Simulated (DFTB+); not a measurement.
## C₃H₆OS: excited-state calculation

C₃H₆OS, computed with DFTB2, R-SCC (DFTB+ 25.1).

The geometry comes from this level: GFN2-xTB.

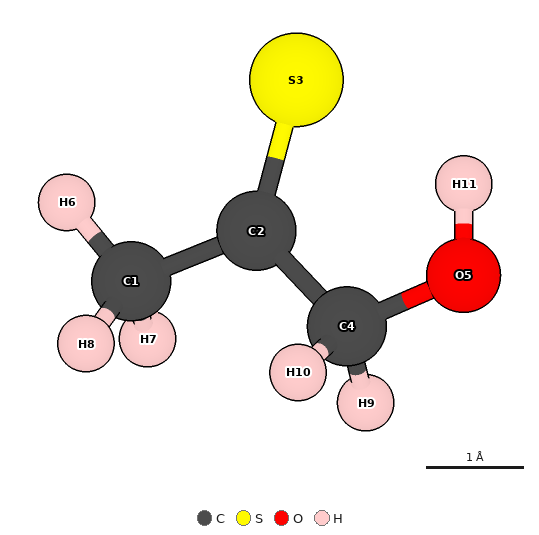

*The structure as given in the input (ball-and-stick view, seen at a tilt; atoms are numbered from 1 in the order of the input).*

Bond lengths as drawn: C–C 1.49 to 1.50 Å, C–H 1.09 to 1.10 Å, C–O 1.39 Å, C–S 1.63 Å and H–O 0.97 Å.

Summary

```csv
quantity,value
outcome,converged
Mermin free energy,−13.135994 hartree
basis functions,31
HOMO,−5.77 eV
LUMO,−3.71 eV
dipole moment,2.45 D
lowest excitation,2.06 eV
hardware,"1 thread of AMD EPYC (Zen 3), 24 GiB of memory available, shared host"
peak memory,0.071 GiB
```

Remarks

Settings chosen away from the usual ones: roots.

The input (dftb_in.hsd)
```
# DFTB2 excited states
Geometry = GenFormat {
  <<< "start.gen"
}
Hamiltonian = DFTB {
  SCC = Yes
  SlaterKosterFiles = Type2FileNames {
    Prefix = "slakos/"
    Separator = ""
    Suffix = ".spl"
    LowerCaseTypeName = Yes
  }
  MaxAngularMomentum = {
    C = "p"
    S = "d"
    O = "p"
    H = "s"
  }
  Charge = 0
  SCCTolerance = 1e-08
}
ExcitedState = {
  Casida = {
    NrOfExcitations = 3
    Symmetry = Singlet
    Diagonaliser = Stratmann {}
  }
}
Options = {
  WriteResultsTag = Yes
}
ParserOptions = {
  ParserVersion = 14
}
```

File start.gen
```
11 C
C S O H
   1  1      0.269050     -0.476070      1.426110
   2  1     -0.062360      0.406620      0.274920
   3  2     -0.461110      1.971520      0.463100
   4  1     -0.039420     -0.217630     -1.086770
   5  3     -0.376150      0.637700     -2.130990
   6  4      0.404090      0.110850      2.330580
   7  4     -0.546440     -1.182330      1.590310
   8  4      1.169280     -1.055480      1.225980
   9  4     -0.731850     -1.076160     -1.081840
  10  4      0.968670     -0.623120     -1.267660
  11  4     -0.593740      1.504100     -1.743740
```

Launch command:
```bash
dftb+ > dftb.out
```

Output
```
|  DFTB+ development version (commit: a23bfb2)

Reading input file 'dftb_in.hsd'
Parser version: 14

--------------------------------------------------------------------------------
Reading SK-files:
./slakos/cc.spl
./slakos/cs.spl
./slakos/co.spl
./slakos/ch.spl
./slakos/ss.spl
./slakos/so.spl
./slakos/sh.spl
./slakos/oo.spl
./slakos/oh.spl
./slakos/hh.spl
Done.

Processed input in HSD format written to 'dftb_pin.hsd'

Starting initialization...
--------------------------------------------------------------------------------
OpenMP threads:              1
Chosen random seed:          2082080033
Current stacksize:           unlimited
Mode:                        Static calculation
Self consistent charges:     Yes
SCC-tolerance:                 0.100000E-07
Max. scc iterations:                    100
Shell resolved Hubbard:      No
Spin polarisation:           No
Nr. of up electrons:            15.000000
Nr. of down electrons:          15.000000
Periodic boundaries:         No
Electronic solver:           Relatively robust
Casida solver:               Stratmann, SubSpace:   20
Mixer:                       Broyden mixer
Mixing parameter:                  0.200000
Nr. of chrg. vec. in memory:            100
Max. SCC-cycles:                        100
Electronic temperature:              0.100000E-07 H      0.272114E-06 eV
Initial charges:             Set automatically (system chrg:   0.000E+00)
Included shells:             C:  s, p
                             S:  s, p, d
                             O:  s, p
                             H:  s
Extra options:
                             Mulliken analysis

--------------------------------------------------------------------------------

***  Geometry step: 0

 iSCC Total electronic   Diff electronic      SCC error
    1   -0.13336709E+02    0.00000000E+00    0.64044286E+00
    2   -0.13362320E+02   -0.13336709E+02    0.44630076E+00
    3   -0.13371635E+02   -0.25610881E-01    0.14036558E+00
    4   -0.13372621E+02   -0.93149661E-02    0.67778819E-01
    5   -0.13372905E+02   -0.98574386E-03    0.93578450E-02
    6   -0.13372921E+02   -0.28457013E-03    0.20123351E-02
    7   -0.13372921E+02   -0.15541373E-04    0.10079242E-02
    8   -0.13372921E+02   -0.11616203E-06    0.74801666E-03
    9   -0.13372921E+02   -0.10003205E-06    0.23277598E-03
   10   -0.13372921E+02   -0.34712029E-07    0.14078834E-04
   11   -0.13372921E+02   -0.42790536E-08    0.31333608E-05
   12   -0.13372921E+02   -0.13972823E-10    0.20411395E-05
   13   -0.13372921E+02   -0.45830006E-12    0.17090556E-07
   14   -0.13372921E+02   -0.35171865E-12    0.16503954E-08

>> Stratmann diagonalisation of response matrix
   Total dimension of A+B:    240 inital subspace:     60
   Iteration  Subspace dimension
        1              63
        2              67
        3              70
>> Stratmann converged

Total Energy:                      -13.1359935867 H         -357.4486 eV
Extrapolated to 0K:                -13.1359935867 H         -357.4486 eV
Total Mermin free energy:          -13.1359935867 H         -357.4486 eV
Force related energy:              -13.1359935867 H         -357.4486 eV

--------------------------------------------------------------------------------
--------------------------------------------------------------------------------
SCC                                    +       0.01 ( 58.1%)       0.01 ( 68.2%)
--------------------------------------------------------------------------------
Missing                                +       0.01 ( 41.9%)       0.01 ( 31.8%)
Total                                  =       0.02 (100.0%)       0.02 (100.0%)
--------------------------------------------------------------------------------
```

File detailed.out
```
Fermi distribution function

Calculation with static geometry

********************************************************************************
 iSCC Total electronic   Diff electronic      SCC error
   14   -0.13372921E+02   -0.35171865E-12    0.16503954E-08
********************************************************************************

 Total charge:    -0.00000000

 Atomic gross charges (e)
 Atom           Charge
    1      -0.19476351
    2       0.11081817
    3      -0.24759548
    4       0.11139958
    5      -0.42793014
    6       0.08729366
    7       0.08487030
    8       0.07627759
    9       0.04757806
   10       0.04914998
   11       0.30290177

Nr. of electrons (up):     30.00000000
Atom populations (up)
 Atom       Population
    1       4.19476351
    2       3.88918183
    3       6.24759548
    4       3.88860042
    5       6.42793014
    6       0.91270634
    7       0.91512970
    8       0.92372241
    9       0.95242194
   10       0.95085002
   11       0.69709823

l-shell populations (up)
 Atom Sh.   l       Population
    1   1   0       1.25441946
    1   2   1       2.94034405
    2   1   0       1.25119863
    2   2   1       2.63798320
    3   1   0       1.83403040
    3   2   1       4.35616298
    3   3   2       0.05740209
    4   1   0       1.17742148
    4   2   1       2.71117893
    5   1   0       1.71784348
    5   2   1       4.71008665
    6   1   0       0.91270634
    7   1   0       0.91512970
    8   1   0       0.92372241
    9   1   0       0.95242194
   10   1   0       0.95085002
   11   1   0       0.69709823

Orbital populations (up)
 Atom Sh.   l   m       Population  Label
    1   1   0   0       1.25441946  s
    1   2   1  -1       0.98152047  p_y
    1   2   1   0       0.97863698  p_z
    1   2   1   1       0.98018661  p_x
    2   1   0   0       1.25119863  s
    2   2   1  -1       0.89437349  p_y
    2   2   1   0       0.92267030  p_z
    2   2   1   1       0.82093941  p_x
    3   1   0   0       1.83403040  s
    3   2   1  -1       1.15951584  p_y
    3   2   1   0       1.93102023  p_z
    3   2   1   1       1.26562691  p_x
    3   3   2  -2       0.02431118  d_xy
    3   3   2  -1       0.02234496  d_yz
    3   3   2   0       0.00499815  d_z2
    3   3   2   1       0.00416812  d_xz
    3   3   2   2       0.00157969  d_x2-y2
    4   1   0   0       1.17742148  s
    4   2   1  -1       0.91648391  p_y
    4   2   1   0       0.84880346  p_z
    4   2   1   1       0.94589156  p_x
    5   1   0   0       1.71784348  s
    5   2   1  -1       1.25770881  p_y
    5   2   1   0       1.56337777  p_z
    5   2   1   1       1.88900007  p_x
    6   1   0   0       0.91270634  s
    7   1   0   0       0.91512970  s
    8   1   0   0       0.92372241  s
    9   1   0   0       0.95242194  s
   10   1   0   0       0.95085002  s
   11   1   0   0       0.69709823  s

Fermi level:                        -0.1741119369 H           -4.7378 eV
Band energy:                       -12.9313794569 H         -351.8807 eV
TS:                                  0.0000000000 H            0.0000 eV
Band free energy (E-TS):           -12.9313794569 H         -351.8807 eV
Extrapolated E(0K):                -12.9313794569 H         -351.8807 eV
Input / Output electrons (q):     30.0000000000     30.0000000000

Energy H0:                         -13.3948293883 H         -364.4919 eV
Energy SCC:                          0.0219083298 H            0.5962 eV
Total Electronic energy:           -13.3729210586 H         -363.8957 eV
Repulsive energy:                    0.2369274719 H            6.4471 eV
Total energy:                      -13.1359935867 H         -357.4486 eV
Extrapolated to 0:                 -13.1359935867 H         -357.4486 eV
Total Mermin free energy:          -13.1359935867 H         -357.4486 eV
Force related energy:              -13.1359935867 H         -357.4486 eV

Non-constrained calculation

SCC converged

Dipole moment:    0.23142452   -0.84074569    0.41360449 au
Dipole moment:    0.58822250   -2.13696255    1.05127785 Debye
```

File band.out
```
 KPT            1  SPIN            1  KWEIGHT    1.0000000000000000
     1    -23.8201  2.00000
     2    -19.2351  2.00000
     3    -16.6747  2.00000
     4    -15.7030  2.00000
     5    -12.6970  2.00000
     6    -11.0684  2.00000
     7    -10.8541  2.00000
     8    -10.4621  2.00000
     9     -9.8986  2.00000
    10     -9.7661  2.00000
    11     -8.6232  2.00000
    12     -7.8085  2.00000
    13     -7.2639  2.00000
    14     -6.2995  2.00000
    15     -5.7663  2.00000
    16     -3.7093  0.00000
    17     -0.1284  0.00000
    18      1.5069  0.00000
    19      1.6071  0.00000
    20      2.1773  0.00000
    21      4.1852  0.00000
    22      7.9194  0.00000
    23      8.7347  0.00000
    24      9.3318  0.00000
    25      9.5357  0.00000
    26     11.9270  0.00000
    27     12.6944  0.00000
    28     14.1926  0.00000
    29     15.3945  0.00000
    30     17.0396  0.00000
    31     27.1552  0.00000
```

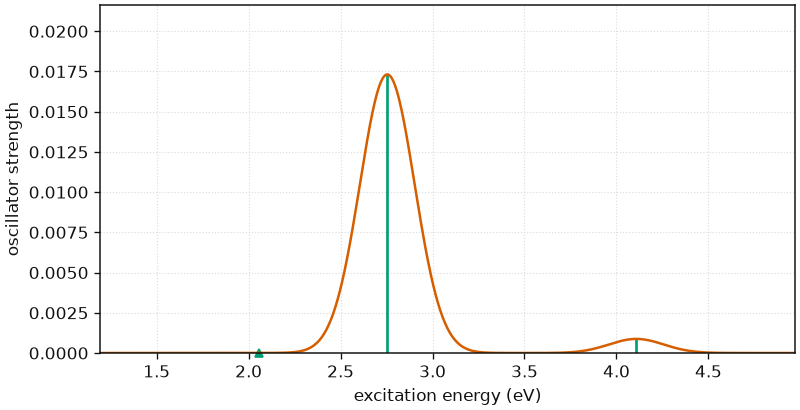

*Computed excitations as sticks (degenerate states added up, dark ones marked on the axis), with a Gaussian envelope of 0.35 eV full width at half maximum, scaled to the tallest.*

Of the 3 states the lowest lies at 2.06 eV (f = 0.000); the strongest line is at 2.75 eV, or 450 nm (f = 0.017).

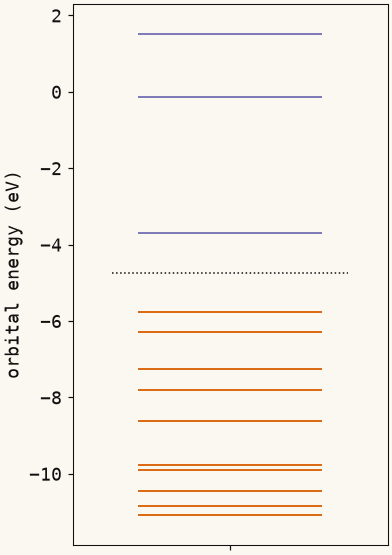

*Orbital energies near the frontier; the dotted line parts filled from empty levels, and levels within 0.02 eV of each other stand side by side.*

Highest filled −5.77 eV, lowest empty −3.71 eV, 2.06 eV apart.

The DFTB+ run behind this (11 atoms in its input) needed 0.12 s on one thread of AMD EPYC 7B13 (Zen 3). The machine was shared with other jobs, which can slow a run.
